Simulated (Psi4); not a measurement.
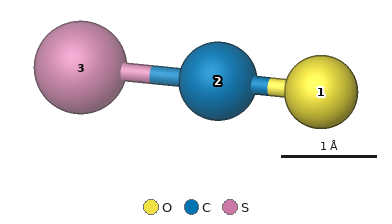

The structure (ball-and-stick view, seen at a tilt; atoms are numbered from 1 in the order of the input). Bond lengths as drawn: C–O 1.15 Å and C–S 1.54 Å.

**COS: polarizability calculation**

- system: COS
- method: PBE0/cc-pVTZ, RKS (Psi4 1.11)

The geometry comes from this level: GFN2-xTB.

### The input (cos.in)
```
memory 1600 mb

molecule system {
  O      0.917690     0.682680     0.579560
  C      0.092740     0.066300     0.058350
  S     -1.010430    -0.748980    -0.637910
  symmetry c1
}

set basis cc-pVTZ
set puream true
set scf_type pk
set dft_radial_points 99
set dft_spherical_points 590

result, w = properties('pbe0', properties=['dipole_polarizabilities'], return_wfn=True)
print_variables()
```

Launch command:
```bash
psi4 cos.in cos.out -n 1
```

### What the program printed
```
Psi4 1.11 release

   => Loading Basis Set <=

    Name: CC-PVTZ
    Role: ORBITAL
    Keyword: BASIS

         ---------------------------------------------------------
                                   SCF
                              RKS Reference
                        1 Threads,   1525 MiB Core
         ---------------------------------------------------------

  ==> Geometry <==

    Molecular point group: c1
    Full point group: Cs

    Geometry (in Angstrom), charge = 0, multiplicity = 1:

       Center              X                  Y                   Z               Mass
    ------------   -----------------  -----------------  -----------------  -----------------
         O            1.409654044149     0.888866773030     0.000000000000    15.994914619570
         C            0.434820839922     0.270945341992     0.000000000000    12.000000000000
         S           -0.868418752320    -0.546373494273    -0.000000000000    31.972071174400

  Running in c1 symmetry.

  Rotational constants: A = 183033.19764  B =      0.20754  C =      0.20754 [cm^-1]
  Rotational constants: A = 5487197221.66915  B =   6221.80340  C =   6221.79635 [MHz]
  Nuclear repulsion =   80.187879623294720

  Charge       = 0
  Multiplicity = 1
  Electrons    = 30
  Nalpha       = 15
  Nbeta        = 15

  ==> Algorithm <==

  SCF Algorithm Type is PK.
  DIIS enabled.
  MOM disabled.
  Fractional occupation disabled.
  Guess Type is SAD.
  Energy threshold   = 1.00e-06
  Density threshold  = 1.00e-06
  Integral threshold = 1.00e-12

  ==> Primary Basis <==

  Basis Set: CC-PVTZ
    Blend: CC-PVTZ
    Number of shells: 32
    Number of basis functions: 94
    Number of Cartesian functions: 109
    Spherical Harmonics?: true
    Max angular momentum: 3

  ==> DFT Potential <==

   => LibXC <=

    Version 7.1.2

   => Composite Functional: PBE0 <=

    PBE0 Hyb-GGA Exchange-Correlation Functional

    Deriv               =              1
    GGA                 =           TRUE
    Meta                =          FALSE

    Exchange Hybrid     =           TRUE
    MP2 Hybrid          =          FALSE

   => Exchange Functionals <=

    0.7500   Perdew, Burke & Ernzerhof

   => Exact (HF) Exchange <=

    0.2500               HF

   => Correlation Functionals <=

    1.0000   Perdew, Burke & Ernzerhof

   => LibXC Density Thresholds  <==

    XC_HYB_GGA_XC_PBEH:  1.00E-15

   => Molecular Quadrature <=

    Radial Scheme          =       TREUTLER
    Pruning Scheme         =           NONE
    Nuclear Scheme         =       TREUTLER

    Blocking Scheme        =         OCTREE
    BS radius alpha        =              1
    Pruning alpha          =              1
    Radial Points          =             99
    Spherical Points       =            590
    Total Points           =         164730
    Total Blocks           =           1279
    Max Points             =            256
    Max Functions          =             94
    Weights Tolerance      =       1.00E-15

  ==> Integral Setup <==

  Using in-core PK algorithm.
   Calculation information:
      Number of atoms:                   3
      Number of AO shells:              32
      Number of primitives:            112
      Number of atomic orbitals:       109
      Number of basis functions:        94

      Integral cutoff                 1.00e-12
      Number of threads:                 1

  Performing in-core PK
  Using 19940690 doubles for integral storage.
  We computed 139497 shell quartets total.
  Whereas there are 139656 unique shell quartets.

  ==> DiskJK: Disk-Based J/K Matrices <==

    J tasked:                  Yes
    K tasked:                  Yes
    wK tasked:                  No
    Memory [MiB]:              737
    Schwarz Cutoff:          1E-12

  Cached 100.0% of DFT collocation blocks in 0.398 [GiB].

  Minimum eigenvalue in the overlap matrix is 1.1591394369E-03.
  Reciprocal condition number of the overlap matrix is 2.5554682058E-04.
    Using symmetric orthogonalization.

  ==> Pre-Iterations <==

  SCF Guess: Superposition of Atomic Densities via on-the-fly atomic UHF (no occupation information).

   -------------------------
    Irrep   Nso     Nmo
   -------------------------
     A         94      94
   -------------------------
    Total      94      94
   -------------------------

  ==> Iterations <==

                        Total Energy        Delta E     RMS |[F,P]|

   @RKS iter SAD:  -511.03297994466413   -5.11033e+02   0.00000e+00
   @RKS iter   1:  -511.21532003718170   -1.82340e-01   5.88849e-03 DIIS/ADIIS
   @RKS iter   2:  -510.87707662363289    3.38243e-01   1.07989e-02 DIIS/ADIIS
   @RKS iter   3:  -511.32014439316674   -4.43068e-01   1.98678e-03 DIIS/ADIIS
   @RKS iter   4:  -511.33395242417629   -1.38080e-02   5.82967e-04 DIIS/ADIIS
   @RKS iter   5:  -511.33466130014784   -7.08876e-04   3.87166e-04 DIIS/ADIIS
   @RKS iter   6:  -511.33540138756030   -7.40087e-04   3.07107e-05 DIIS
   @RKS iter   7:  -511.33540603325116   -4.64569e-06   5.98297e-06 DIIS
   @RKS iter   8:  -511.33540617184360   -1.38592e-07   9.63304e-07 DIIS
  Energy and wave function converged.

  ==> Post-Iterations <==

   Electrons on quadrature grid:
      Ntotal   =   29.9999999411 ; deviation = -5.895e-08

    Orbital Energies [Eh]
    ---------------------

    Doubly Occupied:

       1A    -89.083283     2A    -19.293271     3A    -10.386620
       4A     -8.044012     5A     -5.981219     6A     -5.975271
       7A     -5.975271     8A     -1.174053     9A     -0.854391
      10A     -0.570047    11A     -0.497565    12A     -0.497565
      13A     -0.487457    14A     -0.319488    15A     -0.319488

    Virtual:

      16A     -0.025726    17A     -0.025719    18A      0.062275
      19A      0.128716    20A      0.236169    21A      0.271302
      22A      0.271303    23A      0.331827    24A      0.331827
      25A      0.337909    26A      0.337914    27A      0.353933
      28A      0.483103    29A      0.483106    30A      0.521985
      31A      0.639994    32A      0.664755    33A      0.668479
      34A      0.668479    35A      0.677348    36A      0.677394
      37A      1.026883    38A      1.119702    39A      1.119716
      40A      1.160763    41A      1.464347    42A      1.464347
      43A      1.503781    44A      1.525412    45A      1.525413
      46A      1.550827    47A      1.550838    48A      1.636088
      49A      1.636088    50A      1.790664    51A      1.790664
      52A      1.835455    53A      1.878781    54A      1.878814
      55A      1.891129    56A      1.891130    57A      1.902798
      58A      2.093473    59A      2.093476    60A      2.148852
      61A      2.434964    62A      2.434997    63A      2.535287
      64A      2.616939    65A      2.616939    66A      2.792844
      67A      2.891006    68A      2.891006    69A      2.988134
      70A      2.988134    71A      3.079324    72A      3.079333
      73A      3.549583    74A      3.650258    75A      3.650259
      76A      3.799755    77A      4.186698    78A      4.186720
      79A      4.720595    80A      5.105712    81A      5.105712
      82A      5.187252    83A      5.504568    84A      5.504568
      85A      6.266963    86A      6.266963    87A      6.395123
      88A      6.517779    89A      6.517794    90A      6.812056
      91A      6.812062    92A      7.034796    93A      8.142782
      94A     13.891558

    Final Occupation by Irrep:
              A
    DOCC [    15 ]
    NA   [    15 ]
    NB   [    15 ]

  @RKS Final Energy:  -511.33540617184360

   => Energetics <=

    Nuclear Repulsion Energy =             80.1878796232947195
    One-Electron Energy =                -862.9858080030001020
    Two-Electron Energy =                 301.2571563471166201
    DFT Exchange-Correlation Energy =     -29.7946341392548959
    Empirical Dispersion Energy =           0.0000000000000000
    VV10 Nonlocal Energy =                  0.0000000000000000
    Total Energy =                       -511.3354061718436014

Computation Completed

Properties will be evaluated at   0.000000,   0.000000,   0.000000 [a0]

Properties computed using the PBE0 density matrix

 Multipole Moments:

 ------------------------------------------------------------------------------------
     Multipole            Electronic (a.u.)      Nuclear  (a.u.)        Total (a.u.)
 ------------------------------------------------------------------------------------

 L = 1.  Multiply by 2.5417464519 to convert [e a0] to [Debye]
 Dipole X            :         -0.2212848           -0.0161433           -0.2374281
 Dipole Y            :         -0.1406466           -0.0101472           -0.1507938
 Dipole Z            :         -0.0000000           -0.0000000           -0.0000000
 Magnitude           :                                                    0.2812666

 ------------------------------------------------------------------------------------

         ---------------------------------------------------------
                       CPSCF Linear Response Solver
         ---------------------------------------------------------

   ==> Requested Responses <==

    Dipole polarizabilities

   ==> Coupled-Perturbed RKS Solver <==

    Maxiter             =         100
    Convergence         =   1.000E-06
    Number of equations =           3
   -----------------------------------------------------
     Iter   Residual RMS      Max RMS  Remain  Time [s]
   -----------------------------------------------------
    Guess      3.222e+00    3.751e+00       3         4
        1      1.183e+00    1.480e+00       3         7
        2      3.326e-01    4.667e-01       3        10
        3      1.269e-01    1.898e-01       3        13
        4      3.284e-02    4.915e-02       3        16
        5      6.151e-03    9.312e-03       3        20
        6      1.080e-03    1.756e-03       3        23
        7      1.217e-04    1.861e-04       3        26
        8      4.332e-05    7.250e-05       2        29
        9      5.960e-06    8.961e-06       2        31
       10      9.185e-07    1.429e-06       2        34
       11      2.395e-07    2.627e-07       0        36
   -----------------------------------------------------

    Solver has converged.

   ==> Response Properties <==

    => Dipole polarizabilities <=

              X          Y          Z
    ----- ---------- ---------- ----------
      X     38.83385   12.78731   -0.00000
      Y     12.78731   26.54943   -0.00000
      Z     -0.00000   -0.00000   18.50557

	total time  =         49 seconds =       0.82 minutes

  Variable Map:
  ----------------------------------------------------------------------------
  "CURRENT ENERGY"              =>    -511.335406171844
  "CURRENT REFERENCE ENERGY"    =>    -511.335406171844
  "DD SOLVATION ENERGY"         =>       0.000000000000
  "DFT FUNCTIONAL TOTAL ENERGY" =>    -511.335406171844
  "DFT TOTAL ENERGY"            =>    -511.335406171844
  "DFT VV10 ENERGY"             =>       0.000000000000
  "DFT XC ENERGY"               =>     -29.794634139255
  "DIPOLE POLARIZABILITY XX"    =>      38.833846847955
  "DIPOLE POLARIZABILITY XY"    =>      12.787307807189
  "DIPOLE POLARIZABILITY XZ"    =>      -0.000000000291
  "DIPOLE POLARIZABILITY YX"    =>      12.787308049936
  "DIPOLE POLARIZABILITY YY"    =>      26.549432736872
  "DIPOLE POLARIZABILITY YZ"    =>      -0.000000000183
  "DIPOLE POLARIZABILITY ZX"    =>      -0.000000000001
  "DIPOLE POLARIZABILITY ZY"    =>      -0.000000000000
  "DIPOLE POLARIZABILITY ZZ"    =>      18.505565928243
  "GRID ELECTRONS ALPHA"        =>      14.999999970527
  "GRID ELECTRONS BETA"         =>      14.999999970527
  "GRID ELECTRONS TOTAL"        =>      29.999999941055
  "NUCLEAR REPULSION ENERGY"    =>      80.187879623295
  "ONE-ELECTRON ENERGY"         =>    -862.985808003000
  "PCM POLARIZATION ENERGY"     =>       0.000000000000
  "PE ENERGY"                   =>       0.000000000000
  "SCF ITERATION ENERGY"        =>    -511.335406171844
  "SCF ITERATIONS"              =>       8.000000000000
  "SCF TOTAL ENERGY"            =>    -511.335406171844
  "TWO-ELECTRON ENERGY"         =>     301.257156347117
  "XC GRID RADIAL POINTS"       =>      99.000000000000
  "XC GRID SPHERICAL POINTS"    =>     590.000000000000
  "XC GRID TOTAL POINTS"        =>  164730.000000000000

  Array Variable Map:
  ----------------------------------------------------------------------------
  "PBE0 DIPOLE"                 =>      -0.237428097186 ... -0.000000000000 1 by 3
  "SCF DIPOLE"                  =>      -0.237428097186 ... -0.000000000000 1 by 3
  "SCF TOTAL ENERGIES"          =>    -511.032979944664 ... -511.335406171844 1 by 9

    Psi4 run time: 0:00:49.85
```

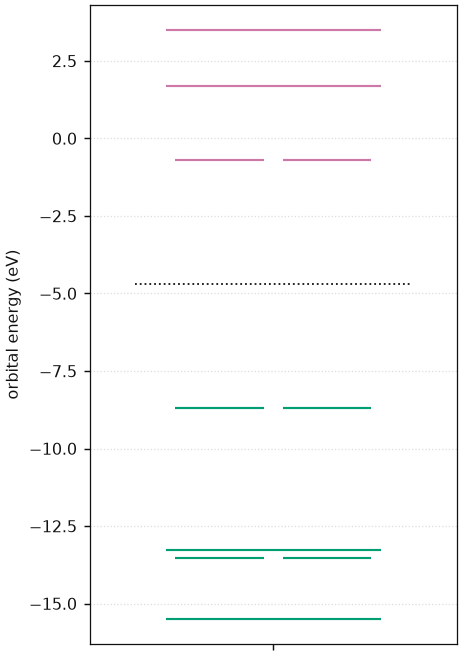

Orbital energies near the frontier; the dotted line parts filled from empty levels, and levels within 0.02 eV of each other stand side by side. Highest filled −8.69 eV, lowest empty −0.70 eV, 7.99 eV apart.

### Summary

| quantity | value |
| --- | --- |
| outcome | converged |
| total energy | −511.335406 hartree |
| basis functions | 94 |
| HOMO | −8.69 eV |
| LUMO | −0.70 eV |
| dipole moment | 0.71 D |
| hardware | 1 thread of AMD EPYC (Zen 3), 64 GiB of memory available, shared host |
| wall time | 52 s |
| peak memory | 0.96 GiB |
